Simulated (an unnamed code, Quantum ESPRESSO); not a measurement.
# Complex bands of CsBr, caesium chloride type, lattice constant set to 4.314 Å, part 3 of 3

Wanted: the complex band structure of CsBr, caesium chloride type, lattice constant set to 4.314 Å, as for a tunnel barrier.

Quantum ESPRESSO 7.5; plane-wave DFT, LDA, GBRV ultrasoft pseudopotentials; cross-check by the unnamed code with PAW datasets.

So far. Step 2 (Self-consistent run): The run needed 7 iterations to bring the estimated error under 1e-09 Ry.

The structure was built from a prototype and need not be the compound's stable phase.

**4. Complex bands with pwcond.x, with nz1 = 3**

Level of this step: complex band structure by pwcond; plane-wave DFT, LDA, GBRV ultrasoft pseudopotentials (Quantum ESPRESSO).

How much does a setting matter? One run is repeated with a change.

cbs.w.in reads:

```
&inputcond
  outdir = './out'
  prefixl = 'scf'
  band_file = 'cbs.w'
  ikind = 0
  ewind = 4.0
  epsproj = 1e-05
  nz1 = 3
  energy0 = 7.44
  denergy = -0.24
/
4
  0.00000000 0.00000000 1.00000000
  0.50000000 0.00000000 1.00000000
  0.50000000 0.50000000 1.00000000
  0.25000000 0.00000000 1.00000000
40
```

On the command line:

```console
OMP_NUM_THREADS=1 mpirun -n 2 pwcond.x -in cbs.w.in > cbs.w.out
```

Numbers of over 12 decimals in the logs are rounded to 6 here.

Log:

```text
[banner, memory and clock lines left out]
Program PWCOND v.7.5 starts
[citation notice left out]

[...]
./out/scf.save/

     IMPORTANT: XC functional enforced from input :
     Exchange-correlation= PZ
                           (   1   1   0   0   0   0   0)
     Any further DFT definition will be discarded
     Please, verify this is what you really want

     Reading collected, re-writing distributed wavefunctions

===== INPUT FILE containing the left lead =====

     GEOMETRY:

     lattice parameter (alat)  =       8.1523  a.u.
     the volume                =     541.7975 (a.u.)^3
     the cross section         =      66.4596 (a.u.)^2
     l of the unit cell        =       1.0000 (alat)
     number of atoms/cell      =            2
     number of atomic types    =            2

     crystal axes: (cart. coord. in units of alat)
               a(1) = (  1.0000  0.0000  0.0000 )
               a(2) = (  0.0000  1.0000  0.0000 )
               a(3) = (  0.0000  0.0000  1.0000 )

   Cartesian axes

     site n.     atom                  positions (alat units)
          1        Cs     tau(  1)=(  0.0000  0.0000  1.0000  )
          2        Br     tau(  2)=(  0.5000  0.5000  0.5000  )

     nr1s                      =           36
     nr2s                      =           36
     nr3s                      =           36
     nr1sx                     =           36
     nr2sx                     =           36
     nr3sx                     =           36
     nr1                       =           40
     nr2                       =           40
     nr3                       =           40
     nr1x                      =           40
     nr2x                      =           40
     nr3x                      =           40

 _______________________________
  Radii of nonlocal spheres:

     type       ibeta     ang. mom.          radius (alat units)
       Cs         1         0                    0.2842
       Cs         2         0                    0.2842
       Cs         3         1                    0.2842
       Cs         4         1                    0.2842
       Cs         5         2                    0.2842
       Cs         6         2                    0.2842
       Br         1         0                    0.2467
       Br         2         0                    0.2467
       Br         3         1                    0.2467
       Br         4         1                    0.2467
       Br         5         2                    0.2467
       Br         6         2                    0.2467
----- General information -----

----- Complex band structure calculation -----

     nrx                       =           36
     nry                       =           36
     nz1                       =            3

     energy0               =         7.4E+00
     denergy               =        -2.4E-01
     nenergy               =         40
     ecut2d                =         4.0E+01
     ewind                 =         4.0E+00
     epsproj               =         1.0E-05

     number of k_|| points=    4
                       cryst. coord.
        k(    1) = (   0.0000000   0.0000000), wk =   0.2500000
        k(    2) = (   0.5000000   0.0000000), wk =   0.2500000
        k(    3) = (   0.5000000   0.5000000), wk =   0.2500000
        k(    4) = (   0.2500000   0.0000000), wk =   0.2500000
----- Information about left lead -----

     nocros                   =           18
     noins                    =           18
     norb                     =           54
     norbf                    =           54
     nrz                      =           36

      iorb      type   ibeta   ang. mom.   m       position (alat)
        1        1       1        0        1   taunew(   1)=(  0.0000  0.0000  0.0000)
        2        1       2        0        1   taunew(   2)=(  0.0000  0.0000  0.0000)
[...]
54        1       6        2        5   taunew(  54)=(  0.0000  0.0000  1.0000)
    k slab    z(k)  z(k+1)     crossing(iorb=1,norb)
    1   0.0000 0.0278 0.0278   111111111111111111000000000000000000000000000000000000
    2   0.0278 0.0556 0.0278   111111111111111111000000000000000000000000000000000000
[...]
36   0.9722 1.0000 0.0278   000000000000000000000000000000000000111111111111111111
 ngper, shell number =          213          31
 ngper, n2d =          213         121
---  E-Ef =    7.4400000  k =    0.0000000   0.0000000
---  ie =          1  ik =          1
 Nchannels of the left tip =            0
 Right moving states:
   k1(2pi/a)   k2(2pi/a)   E-Ef (eV)
 Left moving states:
   k1(2pi/a)   k2(2pi/a)   E-Ef (eV)

---  E-Ef =    7.2000000  k =    0.0000000   0.0000000
---  ie =          2  ik =          1
 Nchannels of the left tip =            1
 Right moving states:
   k1(2pi/a)   k2(2pi/a)   E-Ef (eV)
   0.4209282   0.0000000   7.2000000
 Left moving states:
   k1(2pi/a)   k2(2pi/a)   E-Ef (eV)
  -0.4209283   0.0000000   7.2000000
[... further energies and points left out ...]
---  E-Ef =   -1.6800000  k =    0.2500000   0.0000000
---  ie =         39  ik =          4
 Nchannels of the left tip =            0
 Right moving states:
   k1(2pi/a)   k2(2pi/a)   E-Ef (eV)
 Left moving states:
   k1(2pi/a)   k2(2pi/a)   E-Ef (eV)

---  E-Ef =   -1.9200000  k =    0.2500000   0.0000000
---  ie =         40  ik =          4
 Nchannels of the left tip =            0
 Right moving states:
   k1(2pi/a)   k2(2pi/a)   E-Ef (eV)
 Left moving states:
   k1(2pi/a)   k2(2pi/a)   E-Ef (eV)

[...]
```

The changed values were drawn from a wide range, not chosen for quality; the comparison shows what they did here together.

Beside the run it was changed from:

| quantity | this run | unchanged run | difference |
| --- | --- | --- | --- |
| peak of the smallest κ at the zone centre (Å⁻¹) | 0.293 | 0.293 | 0 |
| peak of the smallest κ at (1/2, 0) (Å⁻¹) | 0.508 | 0.508 | 0 |
| peak of the smallest κ at (1/2, 1/2) (Å⁻¹) | 0.343 | 0.343 | 0 |

The physical values in this table stay within 0.05 %.

**5. The same in the unnamed code**

As a check, the same structure is run in the unnamed code.

Level of this step: plane-wave DFT, LDA, unnamed-code PAW (unnamed code).

input.yaml reads:

```yaml
crystal:
  lattice:
    - [4.314, 0.0, 0.0]
    - [0.0, 4.314, 0.0]
    - [0.0, 0.0, 4.314]
  atoms:
    - { symbol: Cs, position: [0.0, 0.0, 0.0] }
    - { symbol: Br, position: [0.5, 0.5, 0.5] }
kpoints:
  mp_grid: { grid: [6, 6, 6] }
hamiltonian:
  xc: lda
scf:
  occupations: { method: fixed }
  convergence: { dr2_threshold: 1.0e-09 }
output:
  transmission:
    leads: [[0, 0]]
    kpoints: [[0, 0], [0.5, 0], [0.5, 0.5], [0.25, 0]]
    e_range: [-1.92, 7.44]
    de: 0.24
```

On the command line:

```console
dft run input.yaml --threads 2 --pin off --max-ram 4096MiB --backend cpu --events-out ev --progress --plain --runs-dir out
```

Log:

```text
Engine: dft, x86_64-unknown-linux-gnu
Pseudopotentials: kind: paw
Pseudopotential: Cs, paw, valence charge 9, recommended cutoff 420 eV (normal), Cs.paw
Pseudopotential: Br, paw, valence charge 7, recommended cutoff 420 eV (normal), Br.paw
Functional definition: SPW92
  exchange = slater_x
  correlation = pw_c
Crystal: 2 atoms, lattice volume = 80.286 Å³
Basis set: ecut = 420 eV, 1551 PW (Γ)
Bands: 12, of which v1, the nominal top of the filled ones, is band 8 counted from 1 (7 counted from 0)
Symmetry: 48 space group operations
Space group: Pm-3m (ITA 221), of the structure as read, at distance tolerance 4.3e-5 Å
k-points: 20 of 216
Non-local potential: Cs, projectors of the file, l = 0: 3, l = 1: 2, l = 2: 2, l = 3: 2
Non-local potential: Br, projectors of the file, l = 0: 2, l = 1: 2, l = 2: 2
PAW form: soft (Blöchl's): semilocal exchange-correlation on the pseudo side does not see the compensation charge
PAW frozen core: Cs, regenerated for the run's functional, and the local potential with it (the file was generated under x = pbe(κ = 0.804, μ = 0.219515), c = pbe(β = 0.066725))
PAW frozen core: Br, regenerated for the run's functional, and the local potential with it (the file was generated under x = pbe(κ = 0.804, μ = 0.219515), c = pbe(β = 0.066725))
PAW one-centre angular grid: Cs, 194 points (default); XC on 64 Gauss nodes
PAW one-centre angular grid: Br, 110 points (default); XC on 64 Gauss nodes
Initial density: superposition of atomic densities (neutral atoms: chi_scale 0, normalization atom), corrected by the library's trained network
Initial wavefunctions: pseudopotential atomic-orbital guess
Functional: x = slater, c = lda
SCF iter   1: F=—  HF=-8202.322322 eV  |F-HF|=—  |Δ(HF+E_count)|=         —  Δρ=3.73e-3  dr2=8.80e-3  ethr=1.77e-3  ⟨swp⟩=6.0  Hψ=1369  notcnv=0  defer=33
preconditioner: auto → Resta (q_TF=auto, 2.085 Å⁻¹)  ε∞=2.8  [insulator: Δε(μ)=4.010 eV  Ē_g=11.485 eV  n_scr=18 (ndim 8)  ℏωp=15.5 eV  f_vac=0.000  ε∞_Penn≈2.8]
SCF iter   2: F=—  HF=-8202.321008 eV  |F-HF|=—  |Δ(HF+E_count)|=   1.31e-3  Δρ=2.08e-3  dr2=2.76e-3  ethr=5.50e-5  ⟨swp⟩=1.9  Hψ=473  notcnv=0  defer=36
SCF iter   3: F=—  HF=-8202.320608 eV  |F-HF|=—  |Δ(HF+E_count)|=   4.00e-4  Δρ=1.74e-4  dr2=2.44e-5  ethr=1.72e-5  ⟨swp⟩=2.5  Hψ=379  notcnv=0  defer=36
SCF iter   4: F=—  HF=-8202.320611 eV  |F-HF|=—  |Δ(HF+E_count)|=   2.82e-6  Δρ=4.24e-5  dr2=2.18e-6  ethr=1.52e-7  ⟨swp⟩=2.1  Hψ=396  notcnv=0  defer=25
SCF iter   5: F=—  HF=-8202.320606 eV  |F-HF|=—  |Δ(HF+E_count)|=   5.08e-6  Δρ=1.22e-5  dr2=1.39e-7  ethr=1.36e-8  ⟨swp⟩=2.0  Hψ=385  notcnv=0
SCF iter   6: F=—  HF=-8202.320605 eV  |F-HF|=—  |Δ(HF+E_count)|=   1.19e-6  Δρ=2.01e-6  dr2=3.43e-9  ethr=8.68e-10  ⟨swp⟩=2.0  Hψ=372  notcnv=0
SCF iter   7: F=-8202.320605 eV  HF=-8202.320605 eV  |F-HF|=8.55e-11  |Δ(HF+E_count)|=   2.27e-9  Δρ=3.11e-7  dr2=9.96e-11  ethr=6.25e-12  ⟨swp⟩=5.0  Hψ=1061  notcnv=0
SCF 1 converged in 7 iterations: F = -8202.320605 eV  dr2 = 9.96e-11
  greatest PAW one-centre occupation: 0.928 electrons in one spin orbital (limit 2), on the Cs atom at site 0 (counted from 0), in its partial waves of l = 0
transmission: 7 of 28 steps passed
transmission: 14 of 28 steps passed
transmission: 21 of 28 steps passed
transmission: 28 of 28 steps passed
SCF converged after 7 iterations
Free energy (F): -8202.320605 eV
Harris-Foulkes:  -8202.320605 eV  (|F-HF|=8.55e-11)
Internal energy: -8202.320605 eV  (E = F + TS)
E sigma→0 (E₀):  -8202.320605 eV
Fermi energy:    2.638639 eV
--- Per-component energies (eV) ---
  E_band       = -64.391329
  E_kinetic    = 276.686194
  E_local      = -424.681740  (includes V_loc(G=0)·N_el)
  E_nonlocal   = 104.183261
  E_hartree    = 123.599221
  E_xc         = -434.803716
  E_vxc        = -232.484619  (∫ρ·V_xc dr)
  E_paw        = -7063.556631  (= ΣΔE_a)
  E_vpaw       = -35.292855  (= ΣTr[D̂ρ^β])
  E_aug_tail   = -0.000002  (compensation charges beyond the density's cutoff)
  E_ewald      = -784.224260
  E_core_change = 0.477068  (= ΣΔE_core)
  E_smearing   = -0.000000  (= −TS)
  E_closure    = -0.000000  (closes the sum)
  Σ components = -8202.320605   (vs F -8202.320605, Δ=0.00e0)
--- Band table (eV; the first three rows and the last of 20) ---
  k-point 0: bands = [... 4 lower, -3.6929, 2.6359, 2.6359, 2.6359, 6.6990, 7.3530, 7.3530, 11.6574]
  k-point 1: bands = [... 4 lower, -3.6673, 2.2098, 2.5872, 2.5872, 7.3661, 7.5272, 7.9491, 11.4692]
  k-point 2: bands = [... 4 lower, -3.6147, 1.5575, 2.4862, 2.4862, 7.9918, 8.7267, 9.2815, 11.3127]
  k-point 19: bands = [... 4 lower, -4.0994, 1.4628, 1.4628, 1.4628, 10.7444, 10.7444, 10.7444, 11.4324]
--- Transmission ---
  basis      : 161 plane waves across, 7 finite elements along
  points     : 4, as listed
  energies   : 40 from -1.920000 to 7.440000 eV about the Fermi level, 0.240000 eV apart; the leads are filled to 2.030192 eV, and channels, transmission and decay are at 1.920000 eV
  crystal 0  : Cs1Br1, at the sites [0, 0], period 4.3140 Å: whole cells are its period
    offset         : up to 0.0000 Å between an atom of the period and one for which it stands
    channels       : 0.000000e0 a spin
    conductance    : none, the energies end too early or step too widely for 300 K: set another output.transmission.e_range or a lower de, or, where they end at an eighth of basis.ecutwfc, a higher one
    slowest decay  : 0.2934 /Å at (0.0000, 0.0000)
```

Run time: 22 s. Hardware: 2 threads; peak memory 0.49 GiB.

Numbers from this step:

* free energy: -8202.3206 eV
* gap by band count: 4.060 eV
* symmetry operations: 48
* slowest decay at the grid energy nearest mid-gap: 0.2934 Å⁻¹
* peak of the smallest κ at the zone centre: 0.2934 Å⁻¹
* peak of the smallest κ at (1/2, 0): 0.5088 Å⁻¹
* peak of the smallest κ at (1/2, 1/2): 0.3426 Å⁻¹
* peak of the smallest κ at (1/4, 0): 0.4240 Å⁻¹
* valence top, on the run's zero: 2.639 eV

K across = (0, 0) in the cell's reciprocal vectors; values within 0.0025 1/Å of each other count once, columns are sorted by size at each energy, a dash where no further value was kept. The Im kz of the slowest decaying states by energy, zero at the highest filled level of the SCF mesh:

| energy (eV) | decay 1 (Å⁻¹) | decay 2 (Å⁻¹) | decay 3 (Å⁻¹) |
| --- | --- | --- | --- |
| -1.92 | 0.332 | 0.612 | 0.766 |
| -1.20 | 0.599 | 0.670 | 1.31 |
| -0.48 | 0.444 | 0.579 | 1.23 |
| 0.00 | 0.0177 | 0.0555 | 0.562 |
| 0.24 | 0.155 | 0.461 | 0.552 |
| 0.96 | 0.263 | 0.518 | 0.891 |
| 1.68 | 0.292 | 0.476 | 0.908 |
| 2.40 | 0.284 | 0.424 | 0.834 |
| 3.12 | 0.240 | 0.360 | 0.698 |
| 3.84 | 0.127 | 0.273 | 0.523 |
| 4.56 | 0.118 | 0.225 | 0.803 |
| 5.28 | 0.752 | 1.10 | 1.11 |
| 6.00 | 0.160 | 0.690 | 1.01 |
| 6.72 | 0.214 | 0.614 | 0.889 |
| 7.44 | 0.0995 | 0.164 | 0.517 |

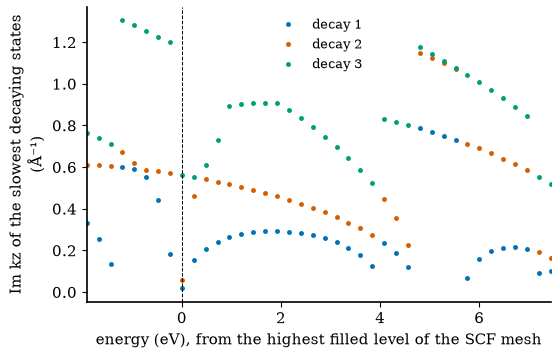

Im kz of the slowest decaying states, plotted against energy.

K across = (0, 0) in the cell's reciprocal vectors. Table of Re kz of states that move upwards by energy, zero at the highest filled level of the SCF mesh:

| energy (eV) | channel 1 (Å⁻¹) | channel 2 (Å⁻¹) | channel 3 (Å⁻¹) |
| --- | --- | --- | --- |
| -1.92 | - | - | - |
| -1.44 | - | - | - |
| -0.72 | -0.343 | - | - |
| -0.24 | -0.172 | - | - |
| 0.00 | - | - | - |
| 0.24 | - | - | - |
| 0.72 | - | - | - |
| 1.44 | - | - | - |
| 1.92 | - | - | - |
| 2.40 | - | - | - |
| 3.12 | - | - | - |
| 3.60 | - | - | - |
| 4.08 | 0.0391 | - | - |
| 4.80 | 0.0893 | 0.169 | 0.257 |
| 5.28 | 0.236 | 0.346 | 0.452 |
| 5.76 | 0.331 | 0.429 | - |
| 6.24 | 0.415 | 0.513 | - |
| 6.96 | 0.548 | 0.703 | - |
| 7.44 | - | - | - |

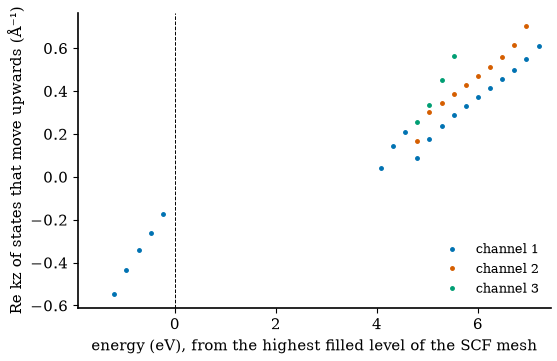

Re kz of states that move upwards, plotted against energy.

K across = (1/2, 0) in the cell's reciprocal vectors; values within 0.0025 1/Å of each other count once, columns are sorted by size at each energy, a dash where no further value was kept. Table of Im kz of the slowest decaying states by energy, zero at the highest filled level of the SCF mesh:

| energy (eV) | decay 1 (Å⁻¹) | decay 2 (Å⁻¹) | decay 3 (Å⁻¹) |
| --- | --- | --- | --- |
| -1.92 | 0.332 | 0.730 | 0.963 |
| -1.20 | 0.627 | 0.794 | 0.905 |
| -0.48 | 0.167 | 0.487 | 0.684 |
| 0.00 | 0.0079 | 0.267 | 0.363 |
| 0.24 | 0.356 | 0.409 | 0.412 |
| 0.96 | 0.463 | 0.492 | 0.615 |
| 1.68 | 0.500 | 0.516 | 0.631 |
| 2.40 | 0.505 | 0.510 | 0.575 |
| 3.12 | 0.465 | 0.504 | 0.515 |
| 3.84 | 0.391 | 0.448 | 0.455 |
| 4.56 | 0.258 | 0.328 | 0.366 |
| 5.28 | 0.246 | 0.415 | 0.511 |
| 6.00 | 0.121 | 0.360 | 0.411 |
| 6.72 | 0.130 | 0.243 | 0.247 |
| 7.44 | 0.0789 | 0.132 | 0.250 |

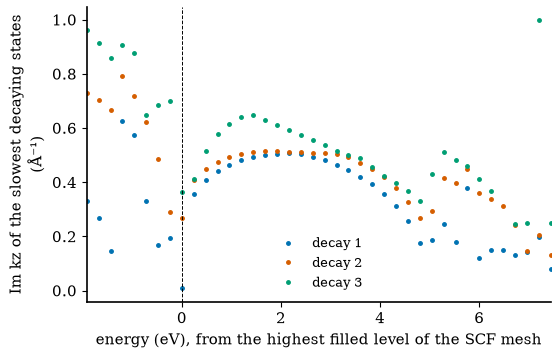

Im kz of the slowest decaying states, plotted against energy.

K across = (1/2, 1/2) in the cell's reciprocal vectors; values within 0.0025 1/Å of each other count once, columns are sorted by size at each energy, a dash where no further value was kept. The Im kz of the slowest decaying states by energy, zero at the highest filled level of the SCF mesh:

| energy (eV) | decay 1 (Å⁻¹) | decay 2 (Å⁻¹) | decay 3 (Å⁻¹) |
| --- | --- | --- | --- |
| -1.92 | 0.395 | 0.452 | 0.591 |
| -1.20 | 0.0747 | 0.0939 | 0.584 |
| -0.48 | 0.183 | 0.569 | 1.43 |
| 0.00 | 0.00367 | 0.394 | 0.555 |
| 0.24 | 0.171 | 0.449 | 0.547 |
| 0.96 | 0.293 | 0.519 | 0.553 |
| 1.68 | 0.334 | 0.482 | 0.615 |
| 2.40 | 0.342 | 0.437 | 0.657 |
| 3.12 | 0.327 | 0.379 | 0.691 |
| 3.84 | 0.288 | 0.304 | 0.739 |
| 4.56 | 0.189 | 0.217 | 0.749 |
| 5.28 | 0.679 | 1.41 | 1.42 |
| 6.00 | 0.589 | 1.33 | 1.34 |
| 6.72 | 0.452 | 1.25 | 1.39 |
| 7.44 | 0.523 | 1.16 | 1.17 |

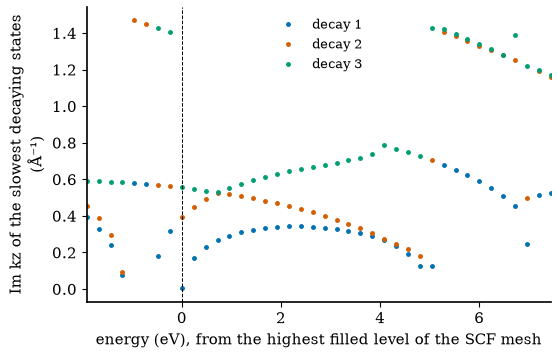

Im kz of the slowest decaying states against energy.

K across = (1/4, 0) in the cell's reciprocal vectors; values within 0.0025 1/Å of each other count once, columns are sorted by size at each energy, a dash where no further value was kept. Table of Im kz of the slowest decaying states by energy, zero at the highest filled level of the SCF mesh:

| energy (eV) | decay 1 (Å⁻¹) | decay 2 (Å⁻¹) | decay 3 (Å⁻¹) |
| --- | --- | --- | --- |
| -1.92 | 0.516 | 0.624 | 0.881 |
| -1.44 | 0.468 | 0.536 | 0.848 |
| -0.72 | 0.169 | 0.518 | 0.762 |
| -0.24 | 0.471 | 0.596 | 0.697 |
| 0.00 | 0.164 | 0.549 | 0.599 |
| 0.24 | 0.270 | 0.597 | 0.724 |
| 0.72 | 0.360 | 0.658 | 0.733 |
| 1.44 | 0.412 | 0.638 | 0.692 |
| 1.92 | 0.423 | 0.591 | 0.692 |
| 2.40 | 0.422 | 0.548 | 0.680 |
| 3.12 | 0.398 | 0.487 | 0.644 |
| 3.60 | 0.366 | 0.446 | 0.609 |
| 4.08 | 0.316 | 0.402 | 0.563 |
| 4.80 | 0.185 | 0.309 | 0.467 |
| 5.28 | 0.159 | 0.354 | 0.506 |
| 5.76 | 0.199 | 0.236 | 0.310 |
| 6.24 | 0.229 | 0.347 | 0.483 |
| 6.96 | 0.308 | 0.327 | 0.346 |
| 7.44 | 0.192 | 0.269 | 0.293 |

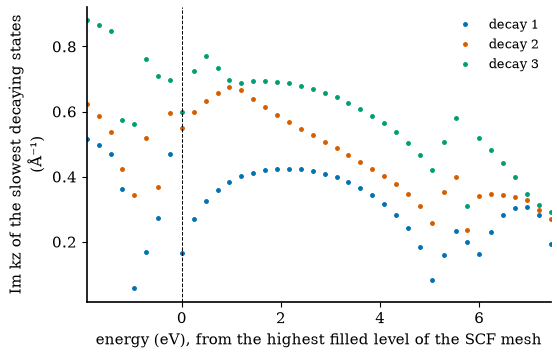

Im kz of the slowest decaying states, plotted against energy.

**6. A check by hand**

T falls as exp(−2κd). With κ = 0.292 1/Å, 10 Å of barrier pass exp(−2 × 0.292 × 10) = 0.0029 of that channel, interfaces aside.

**7. What came out**

```yaml
gap_on_the_scf_mesh: 4.06 eV
smallest_kappa_at_mid_gap_among_the_four_k_points_at_the_zone_centre: 0.292 Å⁻¹
peak_of_the_smallest_kappa_in_the_stop_band_at_the_zone_centre: 0.293 Å⁻¹
peak_of_the_smallest_kappa_in_the_stop_band_at_1_over_2_0: 0.508 Å⁻¹
peak_of_the_smallest_kappa_in_the_stop_band_at_1_over_2_1_over_2: 0.343 Å⁻¹
peak_of_the_smallest_kappa_in_the_stop_band_at_1_over_4_0: 0.424 Å⁻¹
energy_of_the_peak_at_the_zone_centre_over_the_highest_filled_level: 1.92 eV
peak_at_the_zone_centre_by_dft: 0.293 Å⁻¹
```

With a gap of 4.06 eV on the mesh, the smallest κ at mid-gap among the four k points, at the zone centre is 0.292 Å⁻¹ (LDA, GBRV ultrasoft). For a barrier with the Fermi level at mid-gap the slowest state found, at the zone centre, loses a factor of ten in probability every 3.9 Å or so. Stop bands away from the zone centre are mostly wider than the gap, so their peaks can lie above the conduction bottom. At the zone centre pwcond's peak is 0.293 and the unnamed code's 0.293 1/Å, 0 % apart. A semilocal gap is too small, often by a third to a half and by more in narrow-gap crystals, so real barriers decay faster. Spin-orbit coupling is left out; depending on the atoms that carry the levels of interest, it can split and shift them by tens to hundreds of meV.

[Logs are printed without paths, hosts, clocks, repeated set-up lines and the standing remarks that a program may print on its own settings, such as how far it seeks lower states.]

[Hosts, paths, dates, database ids (printed as entryN), source tags and the programs' standing remarks are cut or masked in the printed files.]

[Maps of the electrostatic potential energy from the unnamed code leave out the sawtooth potential of an applied field or a dipole correction, so their vacuum need not be flat; planar profiles and work functions include it.]
